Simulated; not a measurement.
# Simulated STM of Re(0001)-(√3×√3)R30°-Ce, hcp site, part 3 of 4

Wanted: filled- and empty-state images of Re(0001)-(√3×√3)R30°-Ce, hcp site.

Plane-wave DFT, LDA, built-in PAW (the session's first sound run).

So far, work function, upper face (eV): step 2 (relaxation) 2.89; step 3 (band densities for the images) 2.86.

### Step 4. Another functional: hamiltonian.xc = "r2scan"

This step: plane-wave DFT, r2SCAN, built-in PAW; Tersoff-Hamann images, but for the change named below.

The geometry is kept and the functional is r2SCAN; other changes against the main runs: but for the change named below files and cutoff 420 → 500.

The input, input.yaml:

```yaml
crystal:
  lattice:
    - [4.7804602289, 0.0, 0.0]
    - [2.3902301144, 4.14, 0.0]
    - [0.0, 0.0, 26.9368537587]
  atoms:
    - { symbol: Re, position: [0.0, 0.3333333333, 0.3155528139] }
    - { symbol: Re, position: [0.3333333333, 0.6666666667, 0.3155528139] }
    - { symbol: Re, position: [0.6666666667, 0.0, 0.3155528139] }
    - { symbol: Re, position: [-1.7e-09, 0.0, 0.3982907616] }
    - { symbol: Re, position: [0.333333335, 0.3333333317, 0.3982907616] }
    - { symbol: Re, position: [0.6666666667, 0.6666666683, 0.3982907616] }
    - { symbol: Re, position: [0.0, 0.3333333333, 0.479742226] }
    - { symbol: Re, position: [0.3333333333, 0.6666666667, 0.479742226] }
    - { symbol: Re, position: [0.6666666667, 0.0, 0.4833539895] }
    - { symbol: Re, position: [0.0107584051, 0.0, 0.5594574702] }
    - { symbol: Re, position: [0.3225749282, 0.3440917385, 0.5594574702] }
    - { symbol: Re, position: [0.6666666667, 0.6559082615, 0.5594574702] }
    - { symbol: Ce, position: [0.6666666667, 1.0, 0.6375891014] }
kpoints:
  mp_grid: { grid: [18, 18, 1] }
hamiltonian:
  xc: r2scan
scf:
  occupations: { method: fermi_dirac, width: 0.05 }
  convergence: { dr2_threshold: 1.0e-09 }
  n_extra_bands: 26
efield:
  axis: 3
  dipole_correction: true
  ramp_position: 0.97
  ramp_width: 0.06
output:
  band_densities: [{ e_range: [-0.4, 0] }, { e_range: [0, 0.4] }]
  write_potential: true
  write_density: true
  volumetric_format: npy
```

Command:

```console
> dft run input.yaml --threads 4 --pin off --max-ram 12288MiB --backend cpu --events-out ev --progress --plain --runs-dir out
```

Numbers of over 12 decimals in the logs are rounded to 6 here.

What it wrote:

```text
[...]
Crystal: 13 atoms, lattice volume = 533.110 Å³
Basis set: ecut = 500 eV, 13521 PW (Γ), exchange–correlation on 144×144×800 points (64 copies of the dense FFT grid, shifted against one another)
Bands: 122, of which v1, the nominal top of the filled ones, is band 96 counted from 1 (95 counted from 0)
Symmetry: 6 space group operations
[...]
k-points: 37 of 324 (time reversal used)
[...]
SCF iter   1: F=—  HF=-137160.388454 eV  |F-HF|=—  |Δ(HF+E_count)|=         —  Δρ=4.15e-2  dr2=8.09e1  dr2_τ=1.19e0  ethr=3.10e-3  p=0.000 e·Å  D=3.05e-8 V/Å  ΔV_dip=-0.00 eV  dr2_dipole=3.44e0  V_vac-E_F(+/−)=7.63/7.63 eV  ⟨swp⟩=9.9  Hψ=23593  notcnv=0  defer=37
[...]
SCF iter  13: F=—  HF=-137153.402061 eV  |F-HF|=—  |Δ(HF+E_count)|=         —  Δρ=1.42e-3  dr2=3.12e-2  dr2_τ=5.33e-4  ethr=3.62e-7  p=0.273 e·Å  D=9.28e-2 V/Å  ΔV_dip=-2.50 eV  dr2_dipole=1.19e-2  V_vac-E_F(+/−)=2.61/5.11 eV  ⟨swp⟩=2.9  Hψ=6804  notcnv=0  defer=248
[...]
iteration 13: the lowest order of the open f orbitals that was found in this iteration's bands is taken; no other order was found there
SCF iter  14: F=—  HF=-137153.400025 eV  |F-HF|=—  |Δ(HF+E_count)|=   2.04e-3  Δρ=4.66e-4  dr2=9.50e-4  dr2_τ=1.56e-4  ethr=3.62e-7  p=0.276 e·Å  D=9.38e-2 V/Å  ΔV_dip=-2.53 eV  dr2_dipole=2.35e-5  V_vac-E_F(+/−)=2.59/5.11 eV  ⟨swp⟩=4.3  Hψ=9765  notcnv=0  defer=246
[...]
SCF iter  24: F=-137153.400551 eV  HF=-137153.400551 eV  |F-HF|=2.91e-10  |Δ(HF+E_count)|=  2.04e-10  Δρ=6.92e-8  dr2=1.43e-10  dr2_τ=1.58e-12  ethr=1.00e-12  p=0.276 e·Å  D=9.37e-2 V/Å  ΔV_dip=-2.52 eV  dr2_dipole=6.94e-11  V_vac-E_F(+/−)=2.59/5.11 eV  ⟨swp⟩=15.7  Hψ=19562  notcnv=0
SCF 1 converged in 24 iterations: F = -137153.400551 eV  dr2 = 1.43e-10
[...]
SCF converged after 24 iterations
Free energy (F): -137153.400551 eV
[...]
Internal energy: -137153.290558 eV  (E = F + TS)
E sigma→0 (E₀):  -137153.345554 eV
Entropy (-TS):   -0.109993 eV (-8.461 meV/atom)
Fermi energy:    6.529977 eV
Dipole field:    D = 0.093696 V/Å  (p = 0.276044 e·Å, saw-weighted, corrected)
Work function:   Φ+ = 2.5871 eV   Φ− = 5.1109 eV
[...]
--- Band table (eV; the first three rows and the last of 37) ---
  k-point 0: bands = [... 92 lower, 5.4909, 5.5314, 6.1958, 6.1958, 6.5074, 6.5074, 6.5979, 6.9107, ... 22 higher]
  k-point 1: bands = [... 92 lower, 5.5241, 5.6146, 6.1635, 6.1844, 6.4760, 6.5017, 6.5557, 6.9083, ... 22 higher]
  k-point 2: bands = [... 92 lower, 5.6191, 5.6633, 6.0792, 6.1480, 6.3460, 6.4829, 6.5025, 6.8972, ... 22 higher]
  k-point 36: bands = [... 92 lower, 5.9360, 6.2122, 6.6548, 6.6548, 6.8220, 6.9073, 6.9552, 6.9552, ... 22 higher]
--- Band densities, each state counted as filled ---
  window                                       electrons  max residual (eV)  cut levels
  e_range: [-0.4, 0]                            4.537037             2.9e-6           0
  e_range: [0, 0.4]                             8.098765             2.3e-5           0
```

Wall time 9.1 min (4 threads of Arm Neoverse V1, shared host); peak memory 4.7 GiB; 36 min of CPU time.

This step gave:

* energy at zero smearing: -137153.3456 eV
* work function, upper face: 2.587 eV
* work function, lower face: 5.111 eV
* dipole along the normal: 0.2760 e·Å
* decay constant at -0.4 V: 0.8346 Å⁻¹
* decay constant at +0.4 V: 0.8092 Å⁻¹
* step between the vacuum levels: -2.524 eV

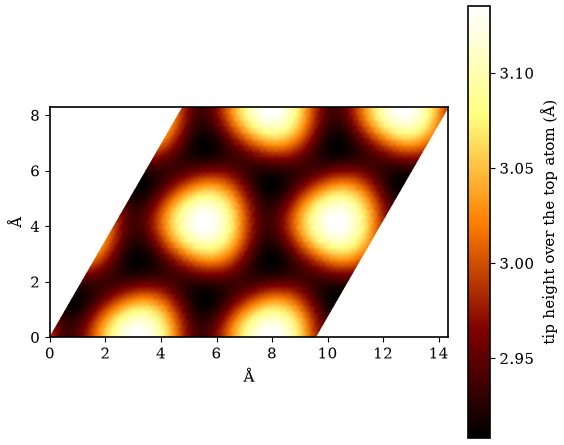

Tip height over the top atom over a1 and a2. Constant current at the density 3.802e-04 e/Å^3, sample bias -0.4 V. The cell is repeated, with its origin at the lower left corner.

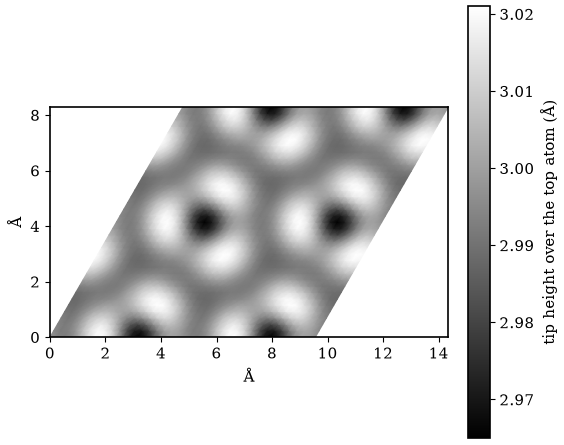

Tip height over the top atom over a1 and a2. Constant current at the density 1.544e-03 e/Å^3, sample bias +0.4 V. The cell is repeated, with its origin at the lower left corner.

The work function comes to 2.59 eV, -0.28 eV from the first level.

### Step 5. Another functional: hamiltonian.xc = "pbe"

This step: plane-wave DFT, PBE, built-in PAW; Tersoff-Hamann images, but for the change named below.

The geometry is kept and the functional is PBE; other changes against the main runs: but for the change named below files.

Changes to input.yaml since step 4:

```diff
@@ -22,3 +22,3 @@
 hamiltonian:
-  xc: r2scan
+  xc: pbe
 scf:
```

What it wrote:

```text
[...]
Crystal: 13 atoms, lattice volume = 533.110 Å³
Basis set: ecut = 420 eV, 10261 PW (Γ)
Bands: 122, of which v1, the nominal top of the filled ones, is band 96 counted from 1 (95 counted from 0)
Symmetry: 6 space group operations
[...]
k-points: 37 of 324 (time reversal used)
[...]
SCF iter   1: F=—  HF=-136986.725829 eV  |F-HF|=—  |Δ(HF+E_count)|=         —  Δρ=9.06e-3  dr2=1.74e0  ethr=1.77e-3  p=0.259 e·Å  D=8.81e-2 V/Å  ΔV_dip=-2.37 eV  dr2_dipole=3.01e-1  V_vac-E_F(+/−)=2.57/4.94 eV  ⟨swp⟩=9.3  Hψ=21655  notcnv=0  defer=93
[...]
SCF iter  13: F=-136986.704432 eV  HF=-136986.704432 eV  |F-HF|=3.20e-10  |Δ(HF+E_count)|=   1.08e-9  Δρ=1.88e-7  dr2=3.88e-10  ethr=1.00e-12  p=0.262 e·Å  D=8.89e-2 V/Å  ΔV_dip=-2.39 eV  dr2_dipole=2.65e-11  V_vac-E_F(+/−)=2.65/5.04 eV  ⟨swp⟩=15.3  Hψ=14768  notcnv=0
SCF 1 converged in 13 iterations: F = -136986.704432 eV  dr2 = 3.88e-10
[...]
SCF converged after 13 iterations
Free energy (F): -136986.704432 eV
[...]
Internal energy: -136986.582069 eV  (E = F + TS)
E sigma→0 (E₀):  -136986.643251 eV
Entropy (-TS):   -0.122363 eV (-9.413 meV/atom)
Fermi energy:    6.579388 eV
Dipole field:    D = 0.088855 V/Å  (p = 0.261779 e·Å, saw-weighted, corrected)
Work function:   Φ+ = 2.6504 eV   Φ− = 5.0438 eV
[...]
--- Band table (eV; the first three rows and the last of 37) ---
  k-point 0: bands = [... 92 lower, 5.5742, 5.6314, 6.2882, 6.2882, 6.5663, 6.5663, 6.6810, 6.9165, ... 22 higher]
  k-point 1: bands = [... 92 lower, 5.6065, 5.7038, 6.2554, 6.2749, 6.5414, 6.5615, 6.6366, 6.9146, ... 22 higher]
  k-point 2: bands = [... 92 lower, 5.6993, 5.7518, 6.1694, 6.2337, 6.4288, 6.5521, 6.5619, 6.9036, ... 22 higher]
  k-point 36: bands = [... 92 lower, 6.0562, 6.2486, 6.7125, 6.7125, 6.8105, 6.9127, 6.9643, 6.9643, ... 22 higher]
--- Band densities, each state counted as filled ---
  window                                       electrons  max residual (eV)  cut levels
  e_range: [-0.4, 0]                            4.870370             4.4e-6           0
  e_range: [0, 0.4]                            11.691358             5.7e-5           0
```

The job ended after 2 min (4 threads; peak memory 3.1 GiB).

Numbers from this step:

```yaml
energy_at_zero_smearing: -136986.6433 eV
work_function_upper_face: 2.650 eV
work_function_lower_face: 5.044 eV
dipole_along_the_normal: 0.2618 e·Å
decay_constant_at_minus_0p4_v: 0.8263 Å⁻¹
decay_constant_at_plus_0p4_v: 0.8034 Å⁻¹
step_between_the_vacuum_levels: -2.393 eV
```

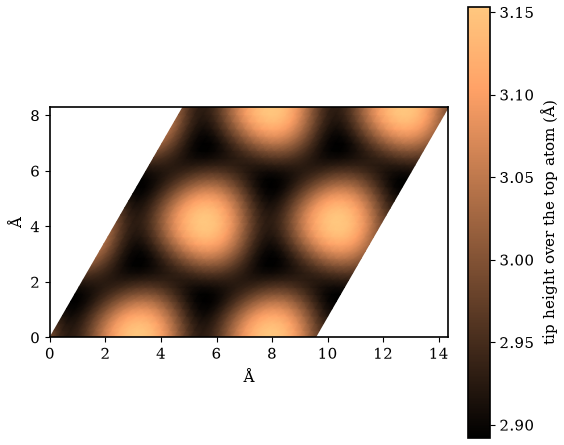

Tip height over the top atom over a1 and a2. Constant current at the density 4.097e-04 e/Å^3, sample bias -0.4 V. The cell is repeated, with its origin at the lower left corner.

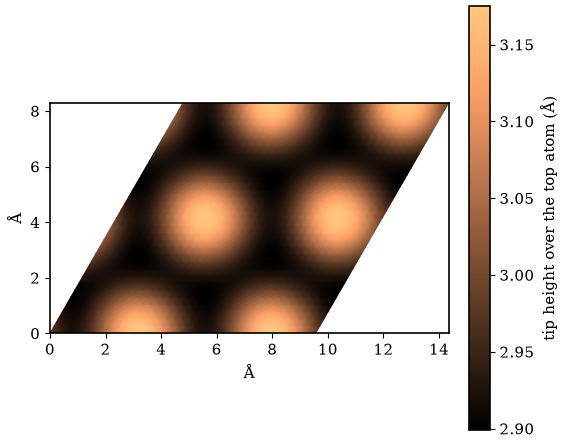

Tip height over the top atom over a1 and a2. Constant current at the density 1.646e-03 e/Å^3, sample bias +0.4 V. The cell is repeated, with its origin at the lower left corner.

The work function comes to 2.65 eV, -0.21 eV from the first level.

### Step 6. A changed input

This step: plane-wave DFT, LDA, built-in PAW; Tersoff-Hamann images.

A run with a changed input: it repeats the earlier run that gave the images with kpoints.mp_grid.grid from [18, 18, 1] to [4, 4, 1]; its output block differs too.

Changes to input.yaml since step 5:

```diff
@@ -20,5 +20,5 @@
 kpoints:
-  mp_grid: { grid: [18, 18, 1] }
+  mp_grid: { grid: [4, 4, 1] }
 hamiltonian:
-  xc: pbe
+  xc: lda
 scf:
```

What it wrote:

```text
[...]
Crystal: 13 atoms, lattice volume = 533.110 Å³
Basis set: ecut = 420 eV, 10261 PW (Γ)
Bands: 122, of which v1, the nominal top of the filled ones, is band 96 counted from 1 (95 counted from 0)
Symmetry: 6 space group operations
[...]
k-points: 4 of 16 (time reversal used)
[...]
SCF iter   1: F=—  HF=-133682.341452 eV  |F-HF|=—  |Δ(HF+E_count)|=         —  Δρ=8.18e-3  dr2=1.84e0  ethr=1.77e-3  p=0.259 e·Å  D=8.81e-2 V/Å  ΔV_dip=-2.37 eV  dr2_dipole=3.70e-1  V_vac-E_F(+/−)=2.99/5.36 eV  ⟨swp⟩=9.0  Hψ=2315  notcnv=0  defer=10
[...]
SCF iter  13: F=-133682.278347 eV  HF=-133682.278347 eV  |F-HF|=6.98e-10  |Δ(HF+E_count)|=  3.78e-10  Δρ=2.03e-7  dr2=4.42e-10  ethr=1.00e-12  p=0.259 e·Å  D=8.80e-2 V/Å  ΔV_dip=-2.37 eV  dr2_dipole=7.85e-12  V_vac-E_F(+/−)=2.91/5.28 eV  ⟨swp⟩=16.0  Hψ=2010  notcnv=0
SCF 1 converged in 13 iterations: F = -133682.278347 eV  dr2 = 4.42e-10
[...]
SCF converged after 13 iterations
Free energy (F): -133682.278347 eV
[...]
Internal energy: -133682.142411 eV  (E = F + TS)
E sigma→0 (E₀):  -133682.210379 eV
Entropy (-TS):   -0.135936 eV (-10.457 meV/atom)
Fermi energy:    6.272001 eV
Dipole field:    D = 0.087958 V/Å  (p = 0.259137 e·Å, saw-weighted, corrected)
Work function:   Φ+ = 2.9145 eV   Φ− = 5.2838 eV
[...]
--- Band table (eV) ---
  k-point 0: bands = [... 92 lower, 5.2947, 5.3647, 5.9943, 5.9943, 6.2650, 6.2650, 6.4223, 6.5840, ... 22 higher]
  k-point 1: bands = [... 92 lower, 5.5824, 5.7312, 5.8304, 5.9897, 6.1998, 6.2983, 6.3154, 6.4720, ... 22 higher]
  k-point 2: bands = [... 92 lower, 5.8554, 6.0726, 6.4114, 6.4808, 6.4921, 6.5715, 6.5867, 6.6036, ... 22 higher]
  k-point 3: bands = [... 92 lower, 5.9533, 6.0149, 6.1606, 6.3015, 6.4624, 6.5518, 6.6031, 6.6084, ... 22 higher]
--- Band densities, each state counted as filled ---
  window                                       electrons  max residual (eV)  cut levels
  e_range: [-0.4, 0]                            4.625000             1.0e-6           0
  e_range: [0, 0.4]                            13.750000             2.7e-5           0
```

Run time: 14 s. Hardware: 4 threads; peak memory 1.3 GiB.

```csv
quantity,this run,earlier run,difference
"work function, upper face (eV)",2.915,2.864,0.051
"work function, lower face (eV)",5.284,5.347,-0.063
dipole along the normal (e·Å),0.2591,0.2715,-0.012
decay constant at -0.4 V (Å⁻¹),0.9040,0.8671,0.037
"corrugation at -0.4 V, setpoint from 3 Å (Å)",0.2994,0.2747,0.025
decay constant at +0.4 V (Å⁻¹),0.8532,0.8438,0.0093
"corrugation at +0.4 V, setpoint from 3 Å (Å)",0.2883,0.3121,-0.024
```

What moves beyond 0.01 in its unit (for the dipole 0.5 % and 5e-5 e·Å, for corrugations under 0.1 Å a tenth of their size): dipole along the normal (-0.0124 e·Å), work function, lower face (-0.0627 eV), work function, upper face (+0.0506 eV), decay constant at -0.4 V (+0.0369 Å⁻¹) and corrugation at -0.4 V, setpoint from 3 Å (+0.0246 Å), among others.

The change shows in the results, which are not taken further.

[end of part 3 of 4]

[Logs are printed without paths, hosts, clocks, repeated set-up lines and the standing remarks that a program may print on its own settings, such as how far it seeks lower states.]

[Hosts, paths, dates, database ids (printed as entryN), source tags and the programs' standing remarks are cut or masked in the printed files.]
